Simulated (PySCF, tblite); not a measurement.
**C5H11GeNO: geometry, infrared bands and NMR shifts**

What infrared bands and NMR shifts should C5H11GeNO (`CC(=O)/C=[CH]/[Ge@H]([CH3])[NH2]`) show?

Programs: tblite 0.8.0 and PySCF 2.14.0, with density-fitted response routines of our own. Each step states its level of theory. These are calculated values for one molecule in the gas phase, unless marked as measured. Atoms are numbered from 0 throughout.

## (1) The starting structure

19 atoms, charge 0, multiplicity 1; geometry from: force field or distance geometry start.

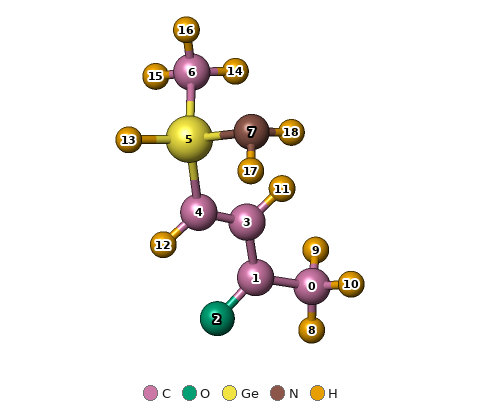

The starting geometry (carbon pink, oxygen teal, germanium yellow, nitrogen brown, hydrogen amber), atoms numbered; sticks join atoms by distance.

## (2) Relaxing the molecule with GFN2-xTB

The job: settings as JSON, then the geometry in Å.

```
{"job": {"kind": "relax", "xc": "GFN2-xTB", "basis": "xTB"}, "charge": 0, "multiplicity": 1}
C      3.285600    -0.185100     0.700100
C      2.246800    -0.577900    -0.319800
O      2.620900    -1.195800    -1.350400
C      0.831400    -0.253000    -0.084900
C     -0.127700    -0.593000    -0.934700
Ge    -1.965200    -0.145400    -0.587200
C     -2.133900     1.787100    -0.416400
N     -2.498500    -0.956600     1.004800
H      4.296300    -0.500000     0.376100
H      3.263000     0.919600     0.830800
H      3.045700    -0.665200     1.673400
H      0.561800     0.261100     0.835000
H      0.098500    -1.113700    -1.851000
H     -2.844200    -0.642100    -1.755900
H     -1.507000     2.146700     0.430400
H     -1.806300     2.270800    -1.341200
H     -3.193800     2.046000    -0.211400
H     -2.310900    -1.987300     0.894900
H     -1.872300    -0.606900     1.759300
```

On the command line:

```sh
OMP_NUM_THREADS=1 python probes_run.py task.json out
```

The driver reads the jobs from task.json and runs them one after another.

What it wrote:

```text
step      E/eV     max force
  0    -684.62634    3.147
  1    -684.74743    3.206
  2    -684.83044    0.529
  3    -684.84768    0.335
  4    -684.86933    0.379
  5    -684.88010    0.407
  6    -684.89813    0.284
  7    -684.90731    0.241
  8    -684.91382    0.191
  9    -684.91918    0.235
 10    -684.92393    0.161
 11    -684.92694    0.140
 12    -684.92943    0.108
 13    -684.93225    0.195
 14    -684.93564    0.222
 15    -684.93877    0.150
 16    -684.94100    0.112
 17    -684.94277    0.121
 18    -684.94479    0.157
 19    -684.94679    0.152
 20    -684.94820    0.075
 21    -684.94907    0.060
 22    -684.94978    0.076
 23    -684.95056    0.105
 24    -684.95131    0.084
 25    -684.95194    0.062
 26    -684.95253    0.070
 27    -684.95316    0.076
 28    -684.95371    0.078
 29    -684.95407    0.042
 30    -684.95428    0.042
 31    -684.95448    0.042
 32    -684.95475    0.069
 33    -684.95506    0.071
 34    -684.95532    0.044
 35    -684.95554    0.039
 36    -684.95577    0.045
 37    -684.95605    0.064
 38    -684.95636    0.066
 39    -684.95665    0.044
 40    -684.95692    0.044
 41    -684.95721    0.040
 42    -684.95754    0.055
 43    -684.95781    0.044
 44    -684.95798    0.027
 45    -684.95810    0.026
 46    -684.95820    0.031
 47    -684.95832    0.029
 48    -684.95845    0.027
 49    -684.95858    0.030
 50    -684.95874    0.033
 51    -684.95892    0.041
 52    -684.95910    0.032
 53    -684.95923    0.027
 54    -684.95933    0.025
 55    -684.95943    0.028
 56    -684.95953    0.027
 57    -684.95963    0.021
 58    -684.95972    0.025
 59    -684.95983    0.033
 60    -684.95995    0.040
 61    -684.96007    0.037
 62    -684.96018    0.026
 63    -684.96026    0.022
 64    -684.96034    0.025
 65    -684.96042    0.025
 66    -684.96049    0.021
 67    -684.96053    0.016
 68    -684.96056    0.012
 69    -684.96057    0.009
```

Hardware: 1 thread of Arm Neoverse N1, shared host.

Step by step: (not every step is listed)

| step | energy from step 0 (eV) | largest force (eV/Å) |
| --- | --- | --- |
| 0 | 0.0000 | 3.1470 |
| 1 | -0.1211 | 3.2058 |
| 2 | -0.2041 | 0.5286 |
| 3 | -0.2213 | 0.3346 |
| 4 | -0.2430 | 0.3790 |
| 5 | -0.2538 | 0.4069 |
| 6 | -0.2718 | 0.2835 |
| 7 | -0.2810 | 0.2408 |
| 8 | -0.2875 | 0.1911 |
| 13 | -0.3059 | 0.1952 |
| 18 | -0.3184 | 0.1572 |
| 23 | -0.3242 | 0.1047 |
| 28 | -0.3274 | 0.0784 |
| 33 | -0.3287 | 0.0714 |
| 38 | -0.3300 | 0.0659 |
| 43 | -0.3315 | 0.0442 |
| 48 | -0.3321 | 0.0266 |
| 53 | -0.3329 | 0.0269 |
| 58 | -0.3334 | 0.0249 |
| 63 | -0.3339 | 0.0217 |
| 64 | -0.3340 | 0.0247 |
| 65 | -0.3341 | 0.0253 |
| 66 | -0.3342 | 0.0211 |
| 67 | -0.3342 | 0.0156 |
| 68 | -0.3342 | 0.0117 |
| 69 | -0.3342 | 0.0088 |

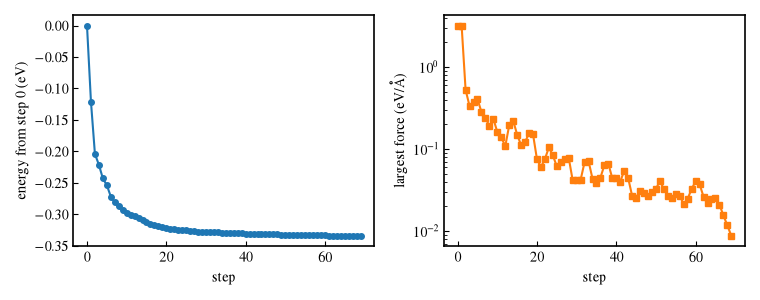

Energy and force, step by step.

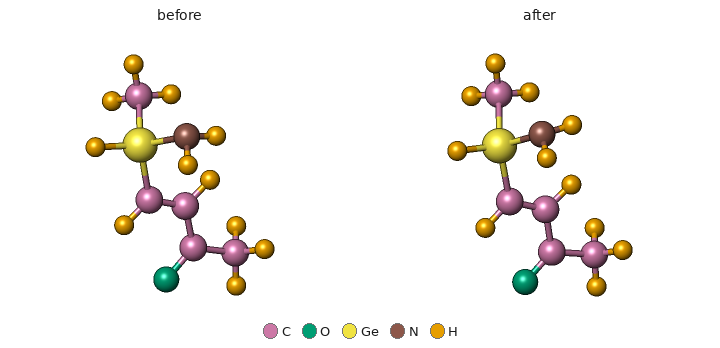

Before and after, at one scale.

Close pairs (by a distance rule), those that changed most:

| bond | before (Å) | after (Å) | change (Å) |
| --- | --- | --- | --- |
| C4–Ge5 | 1.923 | 1.977 | +0.054 |
| C1–O2 | 1.259 | 1.210 | -0.048 |
| N7–H17 | 1.053 | 1.010 | -0.043 |
| Ge5–N7 | 1.865 | 1.824 | -0.041 |
| Ge5–H13 | 1.544 | 1.508 | -0.037 |
| N7–H18 | 1.041 | 1.011 | -0.030 |
| C6–H14 | 1.113 | 1.087 | -0.026 |
| C6–H16 | 1.110 | 1.086 | -0.024 |

The next job starts from the end point, and lists it.

## (3) Vibrational analysis with GFN2-xTB

The job: settings as JSON, then the geometry in Å.

```
{"job": {"kind": "ir", "xc": "GFN2-xTB", "basis": "xTB"}, "charge": 0, "multiplicity": 1}
C      3.346658    -0.194054     0.669950
C      2.360555    -0.630004    -0.387066
O      2.693873    -1.221518    -1.388804
C      0.955460    -0.272483    -0.097947
C     -0.038702    -0.579063    -0.929645
Ge    -1.938235    -0.146246    -0.595655
C     -2.200049     1.794318    -0.375872
N     -2.604635    -0.926305     0.912022
H      4.354369    -0.487234     0.388796
H      3.300148     0.887001     0.786748
H      3.086241    -0.649259     1.623794
H      0.772060     0.257933     0.828385
H      0.228023    -1.109996    -1.834745
H     -2.758641    -0.740545    -1.712220
H     -1.568405     2.173459     0.423727
H     -1.947628     2.327223    -1.287406
H     -3.234859     2.006939    -0.125239
H     -2.540276    -1.933259     0.963374
H     -2.275761    -0.547658     1.789562
```

What it wrote:

```text
mode    cm-1     km/mol
  1     -22.8      1.42
  2      64.9      4.96
  3      71.3      0.06
  4      80.9      2.30
  5     107.0      0.93
  6     124.4      0.60
  7     157.2      3.60
  8     178.7      2.95
  9     195.8     33.57
 10     206.3      5.95
 11     241.2     17.44
 12     377.4      1.10
 13     517.2     43.07
 14     535.6     79.20
 15     544.5    126.85
 16     580.6      5.29
 17     596.6    112.18
 18     640.4     28.10
 19     672.9     31.41
 20     694.0    118.27
 21     720.0     24.55
 22     778.4    177.98
 23     799.7    111.76
 24     813.1     76.37
 25     898.2      2.87
 26     981.6     26.91
 27     988.8     23.65
 28    1013.6     26.02
 29    1150.8     32.88
 30    1183.5    200.51
 31    1294.5     40.34
 32    1319.5      3.85
 33    1365.0     32.84
 34    1455.1     10.81
 35    1455.7      1.71
 36    1459.0      0.17
 37    1461.1      8.93
 38    1499.8     25.20
 39    1617.6     83.98
 40    1735.6    261.76
 41    1950.6    459.20
 42    3010.6     24.23
 43    3020.3     12.72
 44    3026.4      1.27
 45    3029.9     11.27
 46    3033.2     32.80
 47    3034.7     13.19
 48    3037.9     38.42
 49    3059.0     17.60
 50    3420.0      4.10
 51    3446.8      2.47
```

Which atoms move in the most intense modes:

| cm⁻¹ | km/mol | atoms |
| --- | --- | --- |
| 544 | 126.8 | N7 28 %, H18 14 %, H17 12 % |
| 597 | 112.2 | H13 49 %, H14 11 % |
| 694 | 118.3 | C4 28 %, H13 23 %, C0 11 % |
| 778 | 178.0 | H16 26 %, H15 24 %, H13 15 %, C6 12 % |
| 800 | 111.8 | H14 33 %, H13 20 %, H16 18 %, C6 14 % |
| 1184 | 200.5 | C1 41 %, H12 31 % |
| 1736 | 261.8 | C1 60 %, O2 35 % |
| 1951 | 459.2 | H13 99 % |

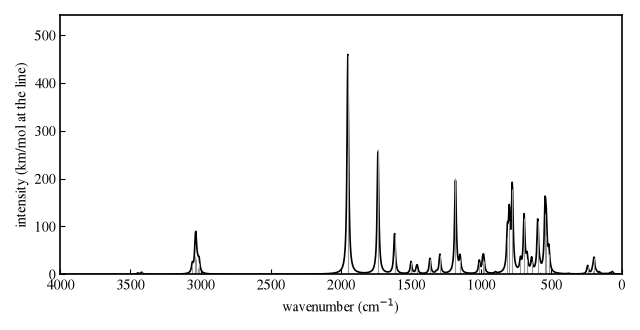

The infrared spectrum from these modes, unscaled. Lines are broadened to a width of 14 cm⁻¹ (Lorentzian).

## (4) Shielding tensors: PBE0/pcSseg-1

The job, as its differences from that of step 3:

```diff
@@ -1,2 +1,2 @@
-{"job": {"kind": "ir", "xc": "GFN2-xTB", "basis": "xTB"}, "charge": 0, "multiplicity": 1}
+{"job": {"kind": "nmr", "xc": "PBE0", "basis": "pcSseg-1"}, "charge": 0, "multiplicity": 1}
 C      3.346658    -0.194054     0.669950
```

Method: GIAO PBE0/pcSseg-1 NMR shielding, non-relativistic, gas phase.

What it wrote:

```text
coarse grid: 70808 points
cycle   1  E = -2403.0120116505  dE =  1.945e-01  |g| = 1.237e+00  |ddm| = 3.984e+00
cycle   2  E = -2402.5552241434  dE =  4.568e-01  |g| = 1.936e+00  |ddm| = 3.221e+00
cycle   3  E = -2403.1886322335  dE = -6.334e-01  |g| = 4.419e-01  |ddm| = 2.743e+00
cycle   4  E = -2403.2242362376  dE = -3.560e-02  |g| = 8.892e-02  |ddm| = 4.214e-01
cycle   5  E = -2403.2252891260  dE = -1.053e-03  |g| = 2.719e-02  |ddm| = 8.352e-02
cycle   6  E = -2403.2254440315  dE = -1.549e-04  |g| = 8.730e-03  |ddm| = 2.866e-02
cycle   7  E = -2403.2254591253  dE = -1.509e-05  |g| = 2.887e-03  |ddm| = 8.667e-03
cycle   8  E = -2403.2254609277  dE = -1.802e-06  |g| = 9.115e-04  |ddm| = 3.477e-03
final grid: 150376 points
cycle   9  E = -2403.2254966268  dE =  4.371e-07  |g| = 1.739e-03  |ddm| = 2.672e-03
cycle  10  E = -2403.2254946397  dE =  1.987e-06  |g| = 3.498e-03  |ddm| = 4.366e-03
cycle  11  E = -2403.2254973017  dE = -2.662e-06  |g| = 2.178e-04  |ddm| = 2.950e-03
cycle  12  E = -2403.2254973111  dE = -9.397e-09  |g| = 3.407e-05  |ddm| = 2.098e-04
cycle  13  E = -2403.2254973114  dE = -2.356e-10  |g| = 1.042e-05  |ddm| = 4.048e-05
converged SCF energy = -2403.2254973114

GIAO shielding tensors (ppm)
atom      isotropic    diamagn.    paramagn.     s11        s22        s33       span
  0 C      153.298     252.435     -99.137    133.978    137.017    188.900     54.922
  1 C       -9.980     247.773    -257.754   -100.169    -32.399    102.626    202.795
  2 O     -302.721     400.097    -702.819   -889.031   -394.017    374.884   1263.914
  3 C       41.304     261.398    -220.094    -76.845     60.123    140.635    217.479
  4 C       24.878     263.289    -238.411    -93.733     -8.125    176.492    270.225
  5 Ge    1364.812    2755.596   -1390.784   1305.008   1355.775   1433.652    128.644
  6 C      188.989     251.526     -62.537    179.921    191.120    195.925     16.004
  7 N      255.771     322.383     -66.612    229.817    256.795    280.700     50.883
  8 H       29.652      27.003       2.649     26.224     28.029     34.703      8.479
  9 H       29.424      30.222      -0.798     26.268     29.409     32.595      6.327
 10 H       29.435      30.107      -0.671     26.316     29.358     32.632      6.316
 11 H       25.033      38.343     -13.310     19.039     23.366     32.693     13.654
 12 H       23.540      34.900     -11.361     20.298     22.533     27.788      7.490
 13 H       26.816      29.127      -2.311     20.091     21.549     38.807     18.716
 14 H       31.263      33.013      -1.749     26.226     29.349     38.216     11.990
 15 H       31.427      30.223       1.204     26.595     27.943     39.744     13.149
 16 H       31.193      27.647       3.547     26.015     27.994     39.572     13.557
 17 H       31.753      32.692      -0.940     23.770     26.784     44.704     20.935
 18 H       31.687      34.496      -2.809     24.028     28.106     42.927     18.899
```

It took 83 s on 1 thread of Arm Neoverse N1, shared host; peak memory 1 GiB.

The references, computed at this level on geometries of the same kind, shield at (ppm): ¹H TMS 31.72, ¹³C TMS 186.9, ¹⁵N NH3 267.7, ¹⁷O H2O 336.1, ⁷³Ge GeMe4 1331. Their shielding less the atom's gives the shift. The references are single molecules in the gas phase, so shifts against H2O, NH3, PH3, H3PO4 or CFCl3 are not on the usual liquid scales and can be off by tens of ppm. Atoms listed in one row are averaged.

| atoms | environment | σ (ppm) | δ (ppm) |
| --- | --- | --- | --- |
| C1 | ketone carbonyl carbon | -10.0 | 196.9 |
| C4 | β carbon of a C=C–C=O unit | 24.9 | 162.0 |
| C3 | α carbon of a C=C–C=O unit | 41.3 | 145.6 |
| C0 | methyl carbon α to a carbonyl | 153.3 | 33.6 |
| C6 | methyl carbon bonded to Ge | 189.0 | -2.1 |
| H12 | hydrogen on a β carbon of a C=C–C=O unit | 23.54 | 8.18 |
| H11 | hydrogen on an α carbon of a C=C–C=O unit | 25.03 | 6.68 |
| H13 | hydrogen on a germanium bonded to 2 C, N | 26.82 | 4.90 |
| H8, H9, H10 | hydrogen on a methyl carbon α to a carbonyl | 29.50 | 2.21 |
| H14, H15, H16 | hydrogen on a methyl carbon bonded to Ge | 31.29 | 0.42 |
| H17, H18 | hydrogen on a nitrogen bonded to Ge | 31.72 | 0.00 |
| O2 | ketone oxygen | -302.7 | 638.8 |
| Ge5 | germanium bonded to 2 C, N, H | 1365 | -34 |
| N7 | nitrogen bonded to Ge, 2 H | 255.8 | 12.0 |

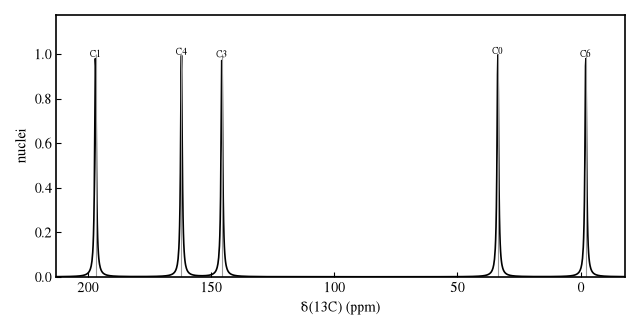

¹³C lines at the computed shifts, without couplings. Lines are broadened to a width of 0.80 ppm (Lorentzian).

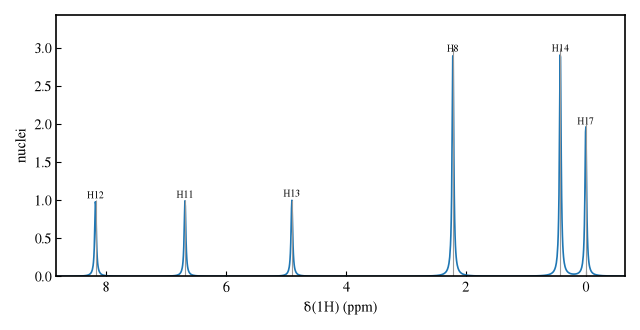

¹H lines at the computed shifts, without couplings. Lines are broadened to a width of 0.03 ppm (Lorentzian).

The run also stored atomic charges by several schemes (e):

| atoms | Mulliken | IAO | Hirshfeld | ESP fit |
| --- | --- | --- | --- | --- |
| C0 | -0.26 | -0.48 | -0.13 | -0.68 |
| C1 | 0.21 | 0.38 | 0.16 | 0.81 |
| O2 | -0.36 | -0.42 | -0.24 | -0.53 |
| C3 | -0.21 | -0.20 | -0.07 | -0.37 |
| C4 | -0.37 | -0.35 | -0.11 | -0.36 |
| Ge5 | 0.81 | 0.91 | 0.42 | 0.93 |
| C6 | -0.55 | -0.69 | -0.20 | -0.69 |
| N7 | -0.67 | -0.80 | -0.33 | -1.05 |

IAO charges:

C0 -0.48; C1 0.38; O2 -0.42; C3 -0.20; C4 -0.35; Ge5 0.91; C6 -0.69; N7 -0.80; H8 0.17; H9 0.16; H10 0.16; H11 0.13; H12 0.17; H13 -0.11; H14 0.15; H15 0.16; H16 0.16; H17 0.25; H18 0.25

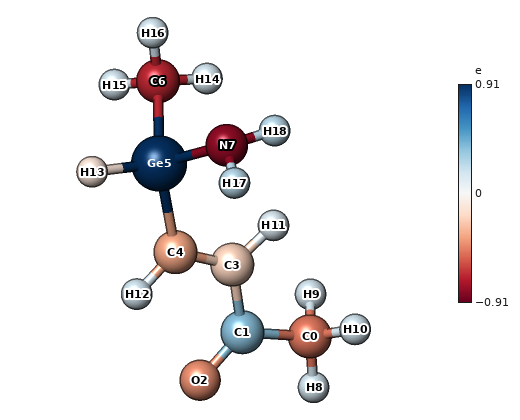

IAO charges, as colours on the atoms.

Mayer bond orders: C0–C1 1.02, C1–O2 2.02, C1–C3 0.96, C3–C4 1.79, C4–Ge5 0.80, Ge5–C6 1.01, Ge5–N7 0.97.

## (5) Outcome

```
                                                              quantity                                   value
                             strongest single infrared mode (GFN2-xTB)                   1951 cm⁻¹, 459 km/mol
                                          zero-point energy (GFN2-xTB)                           91.0 kcal/mol
                                ¹³C shifts against TMS (PBE0/pcSseg-1)     196.9, 162.0, 145.6, 33.6, -2.1 ppm
¹H shifts against TMS (PBE0/pcSseg-1, means over atoms taken as alike)  8.18, 6.68, 4.90, 2.21, 0.42, 0.00 ppm
                                ¹⁷O shifts against H2O (PBE0/pcSseg-1)                               638.8 ppm
                             ⁷³Ge shifts against GeMe4 (PBE0/pcSseg-1)                                 -34 ppm
                                ¹⁵N shifts against NH3 (PBE0/pcSseg-1)                                12.0 ppm
```

What this shows: The optimisation took 69 steps and gained 0.334 eV; among the close pairs (by a distance rule), C4–Ge5 changed most, from 1.923 to 1.977 Å. The lowest mode is imaginary (23i cm⁻¹), so the xTB geometry is not a minimum. The strongest single mode, at 1951 cm⁻¹, moves mainly H13. Unscaled tight-binding wavenumbers are off by several per cent, some by more. Its intensities can rank the bands wrongly. The most deshielded carbon is C1 (ketone carbonyl carbon), at 196.9 ppm: the double bond to the heteroatom, with no lone-pair donor beside it, deshields it most. At PBE0/pcSseg-1: The widest tensor belongs to O2: span 1264 ppm, with a paramagnetic part of -703 ppm. Spin-orbit coupling is left out, which matters for shieldings and couplings at and beside the heavy atoms.
